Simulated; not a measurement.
# The potential across B/Cu(100)

A slab of B/Cu(100) between vacuum on both sides (PBE-D3(BJ), 6 × 6 k-points in the plane). The curve is the electrostatic potential energy of an electron, averaged over planes parallel to the surface; zero is the Fermi level.

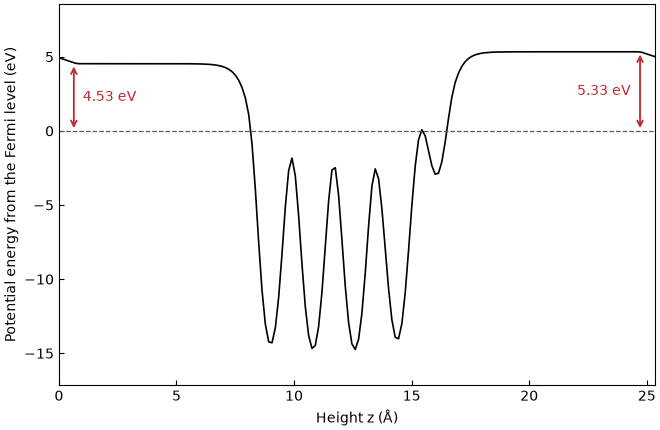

Away from the slab the potential is flat, and its height above the Fermi level is the work function: 5.33 eV on the upper face and 4.53 eV on the lower one. The difference of 0.80 eV is the step that the slab's dipole makes between its two sides. The kink at the cell's edge is the counter-step of the dipole correction. There is one B atom to 13.0 Å² of surface. B sits on the upper face alone, on top of metal atoms; whether it would rather sit elsewhere isn't told here. The lower face is bare. Near the atoms the curve depends on how their cores are smoothed; only its flat parts count here. With so few layers the work function can still change by about a tenth of an eV as the slab grows.

Unless a measurement is named, the values are calculated.

Cost of the run (relaxation of atoms and DOS, PBE-D3(BJ), Cu8B, 18 atoms, k-mesh 6×6×1, cutoff 420 eV): 5.9 min of wall time on 4 threads of Arm Neoverse V2, shared host.
